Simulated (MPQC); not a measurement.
# One shape, several levels: SnF2 (SMILES [F][Sn][F])

Aim: a comparison of 3 runs (HF/STO-3G, HF/3-21G, PBE/STO-3G) of SnF2. 

The results are computed with MPQC 2.3.1.

3 further runs of the same task are left out: 2 that didn't finish, 1 set aside as unsound or not needed.

## 1. The system as given

The species is SnF2 (3 atoms), meant as a singlet with charge 0. As SMILES, `[F][Sn][F]`. The shape comes from GFN2-xTB, which is rough for such elements, and wasn't checked as a minimum.

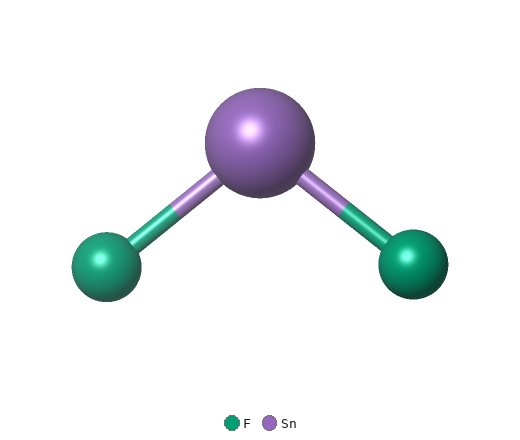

Viewed from a chosen angle; fluorine teal, tin purple.

## 2. Energy and gradient at HF/STO-3G (run 1)

File mol.in:

```
% F2Sn
molecule<Molecule>: (
  symmetry = c1
  unit = angstrom
  { atoms geometry } = {
    F  [ -1.442920       0.407000      -0.754420 ]
    Sn [ 0.332090       0.752970       0.266900 ]
    F  [ 1.110840      -1.159970       0.487530 ]
  }
)
basis<GaussianBasisSet>: (
  name = "STO-3G"
  molecule = $:molecule
  basisdir = "."
  puream = yes
)
mpqc: (
  checkpoint = no
  savestate = no
  restart = no
  do_energy = yes
  do_gradient = yes
  optimize = no
  mole<CLHF>: (
    molecule = $:molecule
    basis = $:basis
    total_charge = 0
    memory = 1000000000
    print_evals = yes
    maxiter = 120
    value_accuracy = 1e-08
  )
)
```

The basis set STO-3G is read from a file made from the Basis Set Exchange's data (not shown).

Started as:

```console
$ mpqc mol.in > mol.out
```

The log of the run:

```text
MPQC: Massively Parallel Quantum Chemistry
[...]
  CLSCF::init: total charge = 0
[...]
  nbasis = 37
[...]
  iter     1 energy = -6156.6261131843 delta = 5.30944e-01
[...]
  LUMO is    35   A =   0.155786
  total scf energy = -6159.3100867327
[...]
Value of the MolecularEnergy: -6159.3100867327
  Gradient of the MolecularEnergy:
      1   -0.0733452403
      2   -0.0001752046
      3   -0.0406464425
      4    0.0313465526
      5    0.0711565291
      6    0.0252020900
      7    0.0419986877
      8   -0.0709813245
      9    0.0154443524
  Function Parameters:
    value_accuracy    = 8.448878e-09 (1.000000e-08) (computed)
[...]
      symmetry = c1
[...]
```

Run time: 0.67 s. Hardware: 1 thread of Arm Neoverse V2, shared host.

## 3. Energy and gradient at HF/3-21G (run 2)

File job.in:

```
% emacs should use -*- KeyVal -*- mode
molecule<Molecule>: (
  symmetry = c1
  unit = angstrom
  { atoms geometry } = {
    F  [ -1.442920       0.407000      -0.754420 ]
    Sn [ 0.332090       0.752970       0.266900 ]
    F  [ 1.110840      -1.159970       0.487530 ]
  }
)
basis<GaussianBasisSet>: (
  name = "3-21G"
  molecule = $:molecule
  basisdir = "."
  puream = yes
)
mpqc: (
  checkpoint = no
  savestate = no
  restart = no
  do_energy = yes
  do_gradient = yes
  optimize = no
  mole<CLHF>: (
    molecule = $:molecule
    basis = $:basis
    total_charge = 0
    memory = 1000000000
    print_evals = yes
    maxiter = 120
    value_accuracy = 1e-08
  )
)
```

The basis set 3-21G is read from a file made from the Basis Set Exchange's data (not shown).

Started as:

```console
$ mpqc job.in > job.out
```

The log of the run:

```text
MPQC: Massively Parallel Quantum Chemistry
[...]
  CLSCF::init: total charge = 0
[...]
  nbasis = 49
[...]
  iter     1 energy = -6181.9197238611 delta = 3.56960e-01
[...]
  LUMO is    35   A =  -0.008348
  total scf energy = -6194.1353741433
[...]
Value of the MolecularEnergy: -6194.1353741433
  Gradient of the MolecularEnergy:
      1   -0.0626697624
      2   -0.0028441818
      3   -0.0350271375
      4    0.0286538123
      5    0.0650426604
      6    0.0230370232
      7    0.0340159501
      8   -0.0621984786
      9    0.0119901143
  Function Parameters:
    value_accuracy    = 4.182127e-09 (1.000000e-08) (computed)
[...]
      symmetry = c1
[...]
```

Wall time 1.2 s (1 thread of Arm Neoverse V2, shared host).

## 4. Energy and gradient at PBE/STO-3G (run 3)

File run.in:

```
molecule<Molecule>: (
    symmetry = c1
    unit = angstrom
    { atoms geometry } = {
        F  [ -1.442920 0.407000 -0.754420 ]
        Sn [ 0.332090 0.752970 0.266900 ]
        F  [ 1.110840 -1.159970 0.487530 ]
    }
)
basis<GaussianBasisSet>: (
    name = "STO-3G"
    molecule = $:molecule
    basisdir = "."
    puream = yes
)
mpqc: (
    checkpoint = no
    savestate = no
    restart = no
    do_energy = yes
    do_gradient = yes
    optimize = no
    mole<CLKS>: (
        molecule = $:molecule
        basis = $:basis
        total_charge = 0
        memory = 1000000000
        print_evals = yes
        maxiter = 120
        value_accuracy = 1e-08
        functional<StdDenFunctional>: ( name = "PBE" )
        integrator<RadialAngularIntegrator>: ( grid = xfine )
    )
)
```

The basis set STO-3G is read from a file made from the Basis Set Exchange's data (not shown).

Started as:

```console
$ mpqc -o run.out run.in
```

The log of the run:

```text
MPQC: Massively Parallel Quantum Chemistry
[...]
  CLSCF::init: total charge = 0
[...]
  nbasis = 37
[...]
  WARNING: BeckeIntegrationWeight usually uses the atomic maximum
           probability radius, however this is not available for
[...]
  Integrated electron density error = 0.010459155137
  iter     1 energy = -6159.0153341032 delta = 5.30944e-01
[...]
  Integrated electron density error = 0.000011323743
  iter    47 energy = -6161.2893836388 delta = 1.02591e-07
  Integrated electron density error = 0.000011323739
  iter    48 energy = -6161.2893836388 delta = 3.51989e-08
  Integrated electron density error = 0.000011323742
  iter    49 energy = -6161.2893836388 delta = 2.61776e-08
[...]
  LUMO is    35   A =   0.022761
  total scf energy = -6161.2893836388
[...]
  Integrated electron density error = 0.000011323407
  Total Gradient:
[...]
Value of the MolecularEnergy: -6161.2893836388
  Gradient of the MolecularEnergy:
      1   -0.0485105300
      2    0.0015245605
      3   -0.0268125428
      4    0.0195748111
      5    0.0445185917
      6    0.0154243333
      7    0.0289357189
      8   -0.0460431522
      9    0.0113882096
  Closed Shell Kohn-Sham (CLKS) Parameters:
    Function Parameters:
[...]
        symmetry = c1
[...]
```

Run time: 16 s. Hardware: 1 thread of Arm Neoverse V2, shared host.

## 5. All runs side by side

```csv
run,level,integration grid,energy (Eh),HOMO energy (eV),LUMO energy (eV),HOMO–LUMO gap (eV),wall time
1,HF/STO-3G,–,-6159.310087,-5.53,4.24,9.77,0.67 s
2,HF/3-21G,–,-6194.135374,-10.47,-0.23,10.25,1.2 s
3,PBE/STO-3G,xfine,-6161.289384,-1.72,0.62,2.34,16 s
```

## 6. What came out

| quantity | value |
| --- | --- |
| run 3: total energy | -6161.28938 Eh |
| run 3: HOMO energy | -1.72 eV |
| run 3: LUMO energy | 0.62 eV |
| run 3: HOMO–LUMO gap | 2.34 eV |
| run 3: largest force on an atom | 2.857 eV/Å |

**Reading.** The HOMO–LUMO gap runs from 2.34 eV (PBE/STO-3G) to 10.25 eV (HF/3-21G). The two ends differ in method and basis. In runs 1, 3 the basis is minimal, so the values are rough. In runs 1, 2, 3 relativity is left out where basis or elements ask for it. All runs together took 18 s, the longest 16 s.
